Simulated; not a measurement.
# The 1T-SiTe2 monolayer under a gate

How does the 1T-SiTe2 monolayer take up charge from its gate?

Program: an electronic-structure code. Level of theory: plane-wave DFT, LDA, built-in PAW, in the first sound run; inputs show where later runs differ. Results are calculated unless marked as measured.

## (1) The starting structure

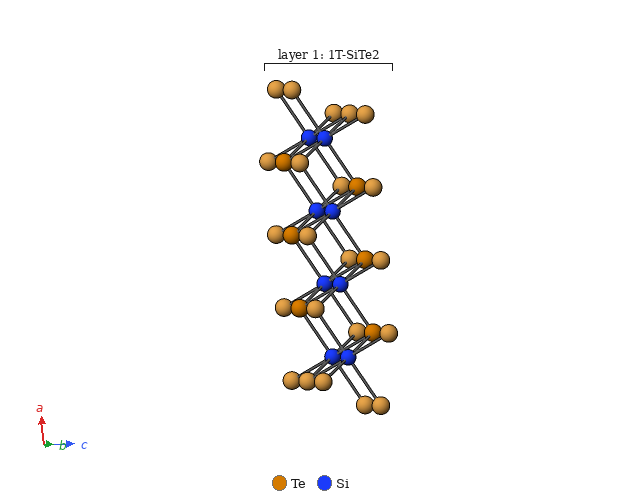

Start, viewed from the side, with the c axis across the page; tellurium orange, silicon blue. 3×1×1 cells are drawn. Some periodic images of atoms are drawn too.

The cell holds 3 atoms: 2 Te and 1 Si. Cell: a = 3.423 Å, b = 3.423 Å, c = 36.421 Å, α = 90.0°, β = 90.0°, γ = 120.0°. Vacuum lies along c.

## (2) Relaxation

The starting cell is a guess, so the in-plane lattice and the atoms are relaxed first, with the slab cut off from its images along the normal.

input.yaml

```yaml
crystal:
  lattice:
    - [3.422597, 0.0, 0.0]
    - [-1.7112985, 2.9640559489, 0.0]
    - [0.0, 0.0, 36.4206452122]
  atoms:
    - { symbol: Te, position: [0.6666666667, 0.3333333333, 0.462649684] }
    - { symbol: Si, position: [0.0, 0.0, 0.5] }
    - { symbol: Te, position: [0.3333333333, 0.6666666667, 0.537350316] }
  periodic: [true, true, false]
kpoints:
  mp_grid: { grid: [12, 12, 1] }
hamiltonian:
  xc: lda
scf:
  occupations: { method: fermi_dirac, width: 0.05 }
  convergence: { dr2_threshold: 1.0e-09 }
relax:
  f_tol: 0.004
  max_steps: 90
  cell: {}
output:
  write_potential: true
  write_density: true
  volumetric_format: npy
```

On the command line:

```bash
$ dft run input.yaml --threads 4 --pin off --max-ram 6144MiB --backend cpu --events-out ev --progress --plain --runs-dir out
```

Numbers of over 12 decimals in the logs are rounded to 6 here.

What it wrote:

```text
Warning: relax.cell: scf.convergence.dr2_threshold = 1e-9 eV is looser than the 1.85397116186e-10 eV advised for a relaxation that steers and ends on the stress (1e-10 eV for each atom of the cell: 3, times the square of relax.cell.stress_2d_tol = 0.05 N/m over 12.7 Å (the atoms' height at the walk's start and 5 Å past either face), 3.931e-2 GPa, over a crystal's default 0.05). What an SCF threshold leaves in a stress goes as its square root, and in the free energy as the threshold itself, and one threshold admits the most on a small cell: [figures from the program's tests cut] Set scf.convergence.dr2_threshold to 1.85397116186e-10 eV or tighter. [rest of the remark cut]
Engine: dft, aarch64-unknown-linux-gnu
Pseudopotentials: kind: paw
Pseudopotential: Te, paw, valence charge 16, recommended cutoff 420 eV (normal), Te.paw
Pseudopotential: Si, paw, valence charge 4, recommended cutoff 420 eV (normal), Si.paw
Functional definition: SPW92
  exchange = slater_x
  correlation = pw_c
Crystal: 3 atoms, lattice volume = 369.479 Å³
Basis set: ecut = 420 eV, 7201 PW (Γ)
Bands: 22, of which v1, the nominal top of the filled ones, is band 18 counted from 1 (17 counted from 0)
Symmetry: 12 space group operations
Space group: P-3m1 (ITA 164), of the structure as read, at distance tolerance 7.2e-5 Å
k-points: 19 of 144
Non-local potential: Te, projectors of the file, l = 0: 2, l = 1: 2, l = 2: 2, l = 3: 2
Non-local potential: Si, projectors of the file, l = 0: 2, l = 1: 2, l = 2: 2
PAW form: soft (Blöchl's): semilocal exchange-correlation on the pseudo side does not see the compensation charge
PAW frozen core: Te, regenerated for the run's functional, and the local potential with it (the file was generated under x = pbe(κ = 0.804, μ = 0.219515), c = pbe(β = 0.066725))
PAW frozen core: Si, regenerated for the run's functional, and the local potential with it (the file was generated under x = pbe(κ = 0.804, μ = 0.219515), c = pbe(β = 0.066725))
PAW one-centre angular grid: Te, 590 points (default); XC on 64 Gauss nodes
PAW one-centre angular grid: Si, 110 points (default); XC on 64 Gauss nodes
Initial density: superposition of atomic densities (neutral atoms: chi_scale 0, normalization atom), corrected by the library's trained network
Initial wavefunctions: pseudopotential atomic-orbital guess
Functional: x = slater, c = lda
SCF iter   1: F=—  HF=-14260.598663 eV  |F-HF|=—  |Δ(HF+E_count)|=         —  Δρ=2.68e-3  dr2=4.49e-2  ethr=1.77e-3  ⟨swp⟩=16.7  Hψ=3855  notcnv=0
preconditioner: auto → LDOS  [insulator: Δε(μ)=0.366 eV  Ē_g=10.029 eV  σ=0.050 eV  W_gap=0.58  n_scr=20 (ndim 8)  ℏωp=7.7 eV  f_vac=0.803  D(μ)=1.62/eV (n_scr^D=10)  ε∞_Penn≈1.6  β→1.0]
SCF iter   2: F=—  HF=-14260.590812 eV  |F-HF|=—  |Δ(HF+E_count)|=   7.85e-3  Δρ=1.27e-3  dr2=1.58e-2  ethr=1.25e-4  ⟨swp⟩=4.9  Hψ=1331  notcnv=0
SCF iter   3: F=—  HF=-14260.588028 eV  |F-HF|=—  |Δ(HF+E_count)|=   2.78e-3  Δρ=5.64e-4  dr2=2.39e-3  ethr=4.40e-5  ⟨swp⟩=3.3  Hψ=1033  notcnv=0
SCF iter   4: F=—  HF=-14260.587425 eV  |F-HF|=—  |Δ(HF+E_count)|=   6.03e-4  Δρ=8.16e-5  dr2=5.82e-5  ethr=6.65e-6  ⟨swp⟩=3.7  Hψ=1078  notcnv=0
SCF iter   5: F=—  HF=-14260.587438 eV  |F-HF|=—  |Δ(HF+E_count)|=   1.31e-5  Δρ=2.37e-5  dr2=4.31e-6  ethr=1.62e-7  ⟨swp⟩=3.7  Hψ=934  notcnv=0
SCF iter   6: F=—  HF=-14260.587434 eV  |F-HF|=—  |Δ(HF+E_count)|=   3.45e-6  Δρ=6.29e-6  dr2=2.05e-7  ethr=1.20e-8  ⟨swp⟩=3.9  Hψ=1006  notcnv=0
SCF iter   7: F=—  HF=-14260.587389 eV  |F-HF|=—  |Δ(HF+E_count)|=   4.55e-5  Δρ=9.48e-7  dr2=3.50e-9  ethr=5.69e-10  ⟨swp⟩=3.1  Hψ=964  notcnv=0
SCF iter   8: F=-14260.587389 eV  HF=-14260.587389 eV  |F-HF|=2.73e-11  |Δ(HF+E_count)|=   8.84e-9  Δρ=2.40e-7  dr2=2.72e-10  ethr=2.78e-12  ⟨swp⟩=14.3  Hψ=3806  notcnv=0
SCF 1 converged in 8 iterations: F = -14260.587389 eV  dr2 = 2.72e-10
  greatest PAW one-centre occupation: 1.000 electrons in one spin orbital (limit 2), on the Te atom at site 2 (counted from 0), in its partial waves of l = 2
relax step   1: F+E_penalty+E_count = -14260.58738868 eV  Δ(F+E_penalty+E_count) = +0.000e0 eV  max|allowed force component| = 5.662e0 eV/Å  Δτ_max = 0.0000 Å  P = +23.274 N/m  Ω = 369.479 Å³  fix = [c, alpha, beta]  reactions: c +0.000 N/m  (8 SCF iters, accepted)
Crystal: 3 atoms, lattice volume = 377.042 Å³
Basis set: ecut = 420 eV, 7315 PW (Γ)
Initial density: handed on by an earlier stage of this run
Initial wavefunctions: those handed on with the density
iter 1 solved again at ethr=2.91e-4 eV; its pass at ethr=3.10e-3 eV (dr2=1.05e-1 eV) is discarded
SCF iter   1: F=—  HF=-14262.223536 eV  |F-HF|=—  |Δ(HF+E_count)|=         —  Δρ=5.07e-3  dr2=1.07e-1  ethr=2.91e-4  ⟨swp⟩=2.3  Hψ=3901  notcnv=0
preconditioner: auto → LDOS  [metal: Δε(μ)=0.059 eV  Ē_g=9.371 eV  σ=0.050 eV  W_gap=0.28  n_scr=20 (ndim 8)  ℏωp=7.6 eV  f_vac=0.789  D(μ)=1.62/eV (n_scr^D=10)  β→1.0]
SCF iter   2: F=—  HF=-14262.191713 eV  |F-HF|=—  |Δ(HF+E_count)|=   3.18e-2  Δρ=1.63e-3  dr2=1.09e-2  ethr=2.91e-4  ⟨swp⟩=4.6  Hψ=1071  notcnv=0
SCF iter   3: F=—  HF=-14262.190245 eV  |F-HF|=—  |Δ(HF+E_count)|=   1.47e-3  Δρ=9.56e-4  dr2=4.02e-3  ethr=3.04e-5  ⟨swp⟩=3.1  Hψ=1040  notcnv=0
SCF iter   4: F=—  HF=-14262.188858 eV  |F-HF|=—  |Δ(HF+E_count)|=   1.39e-3  Δρ=1.66e-4  dr2=2.03e-4  ethr=1.12e-5  ⟨swp⟩=3.0  Hψ=959  notcnv=0
SCF iter   5: F=—  HF=-14262.188806 eV  |F-HF|=—  |Δ(HF+E_count)|=   5.20e-5  Δρ=4.74e-5  dr2=1.14e-5  ethr=5.64e-7  ⟨swp⟩=3.8  Hψ=980  notcnv=0
SCF iter   6: F=—  HF=-14262.188804 eV  |F-HF|=—  |Δ(HF+E_count)|=   1.51e-6  Δρ=9.63e-6  dr2=3.91e-7  ethr=3.18e-8  ⟨swp⟩=3.4  Hψ=842  notcnv=0
SCF iter   7: F=—  HF=-14262.188761 eV  |F-HF|=—  |Δ(HF+E_count)|=   4.35e-5  Δρ=2.43e-6  dr2=2.91e-8  ethr=1.09e-9  ⟨swp⟩=3.3  Hψ=953  notcnv=0
SCF iter   8: F=-14262.188761 eV  HF=-14262.188761 eV  |F-HF|=7.28e-11  |Δ(HF+E_count)|=   2.48e-8  Δρ=3.58e-7  dr2=6.21e-10  ethr=2.78e-12  ⟨swp⟩=11.4  Hψ=3903  notcnv=0
SCF 2 converged in 8 iterations: F = -14262.188761 eV  dr2 = 6.21e-10
  greatest PAW one-centre occupation: 0.999 electrons in one spin orbital (limit 2), on the Te atom at site 2 (counted from 0), in its partial waves of l = 2
relax step   2: F+E_penalty+E_count = -14262.18876093 eV  Δ(F+E_penalty+E_count) = -1.601e0 eV  max|allowed force component| = 1.632e0 eV/Å  Δτ_max = 0.1950 Å  P = +12.893 N/m  Ω = 377.042 Å³  energy of the carried Pulay correction = -4.534e-4 eV  fix = [c, alpha, beta]  reactions: c +0.000 N/m  (8 SCF iters, accepted)
Crystal: 3 atoms, lattice volume = 414.307 Å³
Basis set: ecut = 420 eV, 7981 PW (Γ)
iter 1 solved again at ethr=3.13e-4 eV; its pass at ethr=3.10e-3 eV (dr2=1.13e-1 eV) is discarded
SCF iter   1: F=—  HF=-14262.759194 eV  |F-HF|=—  |Δ(HF+E_count)|=         —  Δρ=2.46e-3  dr2=1.14e-1  ethr=3.13e-4  ⟨swp⟩=2.3  Hψ=3904  notcnv=0
preconditioner: auto → LDOS  [metal: Δε(μ)=0.064 eV  Ē_g=8.883 eV  σ=0.050 eV  W_gap=0.30  n_scr=20 (ndim 8)  ℏωp=7.3 eV  f_vac=0.791  D(μ)=1.58/eV (n_scr^D=8)  β→1.0]
SCF iter   2: F=—  HF=-14262.737431 eV  |F-HF|=—  |Δ(HF+E_count)|=   2.18e-2  Δρ=1.27e-3  dr2=1.53e-2  ethr=3.13e-4  ⟨swp⟩=5.3  Hψ=1013  notcnv=0
SCF iter   3: F=—  HF=-14262.735222 eV  |F-HF|=—  |Δ(HF+E_count)|=   2.21e-3  Δρ=7.16e-4  dr2=3.68e-3  ethr=4.24e-5  ⟨swp⟩=3.1  Hψ=1027  notcnv=0
SCF iter   4: F=—  HF=-14262.734282 eV  |F-HF|=—  |Δ(HF+E_count)|=   9.40e-4  Δρ=1.37e-4  dr2=1.73e-4  ethr=1.02e-5  ⟨swp⟩=3.2  Hψ=903  notcnv=0
SCF iter   5: F=—  HF=-14262.734273 eV  |F-HF|=—  |Δ(HF+E_count)|=   8.52e-6  Δρ=2.86e-5  dr2=8.10e-6  ethr=4.81e-7  ⟨swp⟩=3.3  Hψ=859  notcnv=0
SCF iter   6: F=—  HF=-14262.734276 eV  |F-HF|=—  |Δ(HF+E_count)|=   2.71e-6  Δρ=3.89e-6  dr2=1.23e-7  ethr=2.25e-8  ⟨swp⟩=3.6  Hψ=973  notcnv=0
SCF iter   7: F=—  HF=-14262.734228 eV  |F-HF|=—  |Δ(HF+E_count)|=   4.77e-5  Δρ=5.04e-7  dr2=1.47e-9  ethr=3.42e-10  ⟨swp⟩=3.5  Hψ=917  notcnv=0
SCF iter   8: F=-14262.734228 eV  HF=-14262.734228 eV  |F-HF|=9.09e-11  |Δ(HF+E_count)|=  3.64e-11  Δρ=1.63e-7  dr2=1.01e-10  ethr=2.78e-12  ⟨swp⟩=13.3  Hψ=3451  notcnv=0
SCF 3 converged in 8 iterations: F = -14262.734228 eV  dr2 = 1.01e-10
relax step   3: F+E_penalty+E_count = -14262.73422833 eV  Δ(F+E_penalty+E_count) = -5.455e-1 eV  max|allowed force component| = 6.907e-1 eV/Å  Δτ_max = 0.0168 Å  P = +3.819 N/m  Ω = 414.307 Å³  energy of the carried Pulay correction = -2.560e-3 eV  fix = [c, alpha, beta]  reactions: c +0.000 N/m  (8 SCF iters, accepted)
[...]
relax step   4: F+E_penalty+E_count = -14262.81743377 eV  Δ(F+E_penalty+E_count) = -8.321e-2 eV  max|allowed force component| = 1.515e-1 eV/Å  Δτ_max = 0.0287 Å  P = +0.925 N/m  Ω = 429.506 Å³  energy of the carried Pulay correction = -3.363e-3 eV  fix = [c, alpha, beta]  reactions: c +0.000 N/m  (8 SCF iters, accepted)
[...]
relax step   5: F+E_penalty+E_count = -14262.82294272 eV  Δ(F+E_penalty+E_count) = -5.509e-3 eV  max|allowed force component| = 1.582e-2 eV/Å  Δτ_max = 0.0073 Å  P = +0.108 N/m  Ω = 434.719 Å³  energy of the carried Pulay correction = -3.631e-3 eV  fix = [c, alpha, beta]  reactions: c +0.000 N/m  (7 SCF iters, accepted)
[...]
relax step   6: F+E_penalty+E_count = -14262.82298727 eV  Δ(F+E_penalty+E_count) = -4.454e-5 eV  max|allowed force component| = 5.067e-4 eV/Å  Δτ_max = 0.0007 Å  P = +0.005 N/m  Ω = 435.430 Å³  energy of the carried Pulay correction = -3.668e-3 eV  fix = [c, alpha, beta]  reactions: c +0.000 N/m  (6 SCF iters, accepted)
Initial wavefunctions: pseudopotential atomic-orbital guess (no wavefunctions were taken with the density)
iter 1 solved again at ethr=8.41e-7 eV; its pass at ethr=3.10e-3 eV (dr2=3.03e-4 eV) is discarded
SCF iter   1: F=—  HF=-14262.825328 eV  |F-HF|=—  |Δ(HF+E_count)|=         —  Δρ=1.89e-4  dr2=6.72e-6  ethr=8.41e-7  ⟨swp⟩=5.2  Hψ=5202  notcnv=0
preconditioner: auto → LDOS  [metal: Δε(μ)=0.025 eV  Ē_g=8.586 eV  σ=0.050 eV  W_gap=0.12  n_scr=20 (ndim 8)  ℏωp=7.1 eV  f_vac=0.788  D(μ)=1.72/eV (n_scr^D=8)  β→1.0]
SCF iter   2: F=—  HF=-14262.826952 eV  |F-HF|=—  |Δ(HF+E_count)|=   1.62e-3  Δρ=1.83e-5  dr2=1.34e-6  ethr=1.87e-8  ⟨swp⟩=3.6  Hψ=935  notcnv=0
SCF iter   3: F=—  HF=-14262.826931 eV  |F-HF|=—  |Δ(HF+E_count)|=   2.14e-5  Δρ=5.78e-6  dr2=9.37e-8  ethr=3.71e-9  ⟨swp⟩=3.0  Hψ=925  notcnv=0
SCF iter   4: F=—  HF=-14262.826939 eV  |F-HF|=—  |Δ(HF+E_count)|=   8.73e-6  Δρ=9.54e-7  dr2=2.28e-9  ethr=2.60e-10  ⟨swp⟩=3.0  Hψ=929  notcnv=0
SCF iter   5: F=—  HF=-14262.826940 eV  |F-HF|=—  |Δ(HF+E_count)|=   7.20e-7  Δρ=4.41e-7  dr2=1.42e-9  ethr=2.78e-12  ⟨swp⟩=17.3  Hψ=3874  notcnv=0
SCF iter   6: F=-14262.826940 eV  HF=-14262.826940 eV  |F-HF|=4.50e-9  |Δ(HF+E_count)|=   7.91e-9  Δρ=6.20e-8  dr2=2.82e-11  ethr=2.78e-12  ⟨swp⟩=9.7  Hψ=2504  notcnv=0
SCF 7 converged in 6 iterations: F = -14262.826940 eV  dr2 = 2.82e-11
relax step   7: F+E_penalty+E_count = -14262.82694011 eV  Δ(F+E_penalty+E_count) = -3.953e-3 eV  max|allowed force component| = 2.795e-4 eV/Å  Δτ_max = 0.0000 Å  P = +0.024 N/m  Ω = 435.430 Å³  fix = [c, alpha, beta]  reactions: c +0.000 N/m  stress off target by 2.35e-2 N/m on what of the cell is left free  SCF on the basis re-selected at this cell (its energy is not comparable with the rows above)  (6 SCF iters)
basis re-selected at this cell: Δ(F+E_penalty+E_count) = -3.953e-3 eV, ΔP = +0.019 N/m vs the last step (what re-selecting the basis moved, of the pressure what is left beyond the Pulay correction that the steps carried, after the strain that the cell walked since its last selection, with what the two solves' SCF thresholds leave and, on support functions, any second-order correction that the steps lacked; it is no measure of the basis error at this ecutwfc). The dense FFT grid was sized anew with the basis: this SCF ran on 25×25×250 points, the steps before it on 24×24×250, so part of this shift can come from that change (see relax.cell in the input reference). [rest of the remark cut]
WARN: The output density's exchange-correlation potential varies sharply where the density is thin. Do not read a vacuum level from v_tot or v_xc, or from such a field of the output density. On a cell that repeats whose density bears no net charge and no dipole along the vacuum's axis use v_es (v_loc + v_h of the components); under efield.dipole_correction with no amplitude use v_es + v_field, which holds any externa [...]
SCF converged after 6 iterations
Free energy (F): -14262.826940 eV
Harris-Foulkes:  -14262.826940 eV  (|F-HF|=4.50e-9)
Internal energy: -14262.814128 eV  (E = F + TS)
E sigma→0 (E₀):  -14262.820534 eV
Entropy (-TS):   -0.012812 eV (-4.271 meV/atom)
Fermi energy:    -4.969287 eV
--- Per-component energies (eV) ---
  E_band       = -997.490467
  E_kinetic    = 406.453145
  E_local      = -73727.309396  (includes V_loc(G=0)·N_el)
  E_nonlocal   = -583.547414
  E_hartree    = 36966.549597
  E_xc         = -303.420601
  E_vxc        = -258.083054  (∫ρ·V_xc dr)
  E_paw        = -9506.069787  (= ΣΔE_a)
  E_vpaw       = -768.102592  (= ΣTr[D̂ρ^β])
  E_aug_tail   = -0.000389  (compensation charges beyond the density's cutoff)
  E_ewald      = 32483.089062
  E_core_change = 1.441653  (= ΣΔE_core)
  E_smearing   = -0.012812  (= −TS)
  E_closure    = -0.000000  (closes the sum)
  Σ components = -14262.826940   (vs F -14262.826940, Δ=0.00e0)
--- Forces (eV/Å), atoms counted from 1 ---
  atom   1  Te     0.00000000     0.00000000    -0.00027953
  atom   2  Si     0.00000000     0.00000000     0.00000000
  atom   3  Te    -0.00000000    -0.00000000     0.00027953
  max |Σ_I F_I| component: 5.78e-19 eV/Å
--- 2D stress c σ (N/m, compression-positive) ---
        0.023540      -0.000000       0.000000
       -0.000000       0.023540      -0.000000
        0.000000      -0.000000       0.000000
  P = ½ c Tr σ = 0.0235 N/m
--- Band table (eV; the first three rows and the last of 19) ---
  k-point 0: bands = [... 14 lower, -5.5150, -5.5150, -4.9210, -4.9210, -3.4977, -1.7742, -1.6138, -1.6138]
  k-point 1: bands = [... 14 lower, -6.5023, -5.9118, -5.4210, -4.7423, -2.9423, -1.9416, -1.5014, -1.1640]
  k-point 2: bands = [... 14 lower, -6.9292, -6.5173, -6.4558, -4.7487, -3.2383, -1.7292, -1.1413, -0.6042]
  k-point 18: bands = [... 14 lower, -9.6890, -9.5296, -6.5272, -6.5272, -4.4249, -0.9533, -0.9533, -0.4064]
  the weakly bound empty levels are not read free of the cell's end (no_gap_told)
--- Relaxed structure (6 steps of the walk, 6 accepted, 1 SCFs on fresh bases) ---
  F+E_penalty+E_count = -14262.82694011 eV   max|allowed force component| = 2.795e-4 eV/Å   (the final SCF, on the basis selected at the relaxed cell)
  cell:  # Å, volume = 435.4295 Å³
    - [3.715522, 0.0, 0]
    - [-1.857761, 3.217736, 0]
    - [0, 0, 36.4206452122]
  atoms:
    - { symbol: Te, position: [0.666667, 0.333333, 0.455825] }
    - { symbol: Si, position: [0, 0, 0.5] }
    - { symbol: Te, position: [0.333333, 0.666667, 0.544175] }
```

Wall time 16 s (4 threads of Arm Neoverse V2, shared host); peak memory 0.7 GiB.

Relaxation path:

| step | energy less that of the first step (eV) | largest force component (eV/Å) | volume (Å³) |
| --- | --- | --- | --- |
| 1 | 0.0000 | 5.6618 | 369.48 |
| 2 | -1.6014 | 1.6316 | 377.04 |
| 3 | -2.1468 | 0.6907 | 414.31 |
| 4 | -2.2300 | 0.1515 | 429.51 |
| 5 | -2.2356 | 0.0158 | 434.72 |
| 6 | -2.2356 | 0.0005 | 435.43 |
| 7* | -2.2396 | 0.0003 | 435.43 |

Relaxation steps marked * repeat the geometry before them on a plane-wave basis chosen anew for their cell, so energy and pressure can jump there.

The run keeps the 12 symmetry operations that it works with, so distortions that break them were not tested.

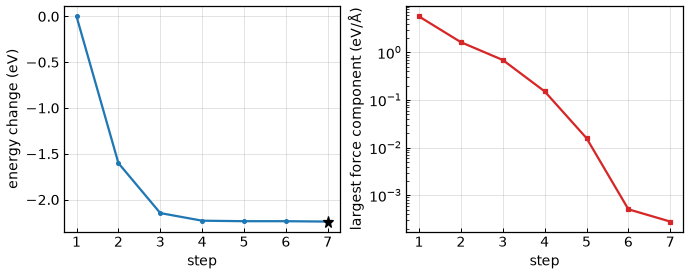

Energy and largest force along the relaxation. Stars mark steps on a basis chosen anew.

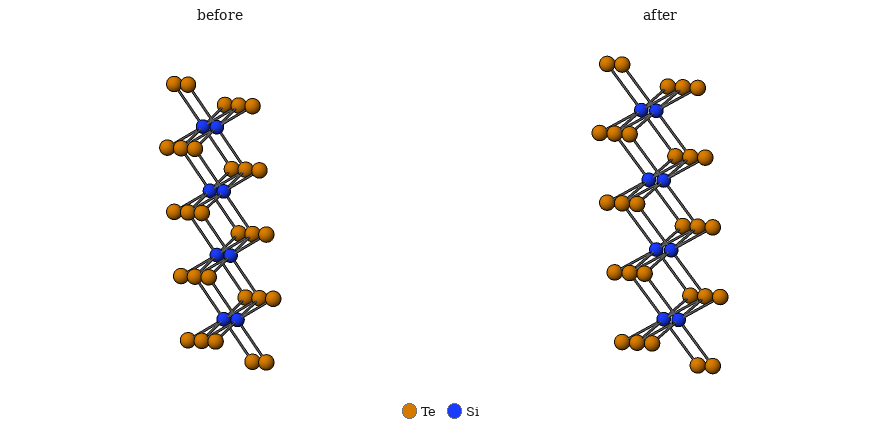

The structure before and after the relaxation, drawn at the same scale.

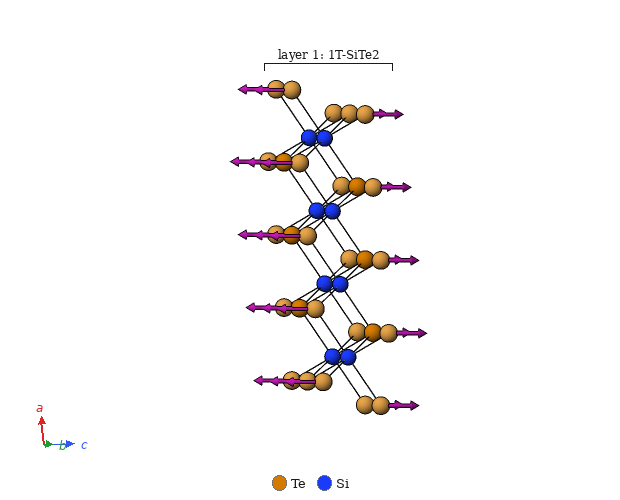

Displacements in the relaxation, exaggerated, measured against the changing cell; the longest in the cell stands for 0.25 Å. 3×1×1 cells are drawn. Some periodic images of atoms are drawn too.

```csv
cell as run,before,after,change
a (Å),3.423,3.716,+8.6 %
b (Å),3.423,3.716,+8.6 %
```

The atoms that moved most (Å, along periodic axes as changes of fractional coordinates times the final cell, across vacuum about the mean position):

```
atom     dx     dy      dz  length
 Te1  0.000  0.000  -0.249   0.249
 Te3  0.000  0.000   0.249   0.249
```

Final coordinates:

```xyz
3
Lattice="3.7155 0.0000 0.0000 -1.8578 3.2177 0.0000 0.0000 0.0000 36.4206" Properties=species:S:1:pos:R:3
Te    1.8578    1.0726   16.6014
Si    0.0000    0.0000   18.2103
Te    0.0000    2.1452   19.8192
```

This step gave:

- energy at zero smearing: -14262.8205 eV

The lattice constant a goes from 3.423 to 3.716 Å.

(Part 1 of 3 ends here.)

[Logs are printed without paths, hosts, clocks, repeated set-up lines and the standing remarks that a program may print on its own settings, such as how far it seeks lower states.]

[Hosts, paths, dates, database ids (printed as entryN), source tags and the programs' standing remarks are cut or masked in the printed files.]

[Maps of the electrostatic potential energy from the program leave out the sawtooth potential of an applied field or a dipole correction, so their vacuum need not be flat; planar profiles and work functions include it.]
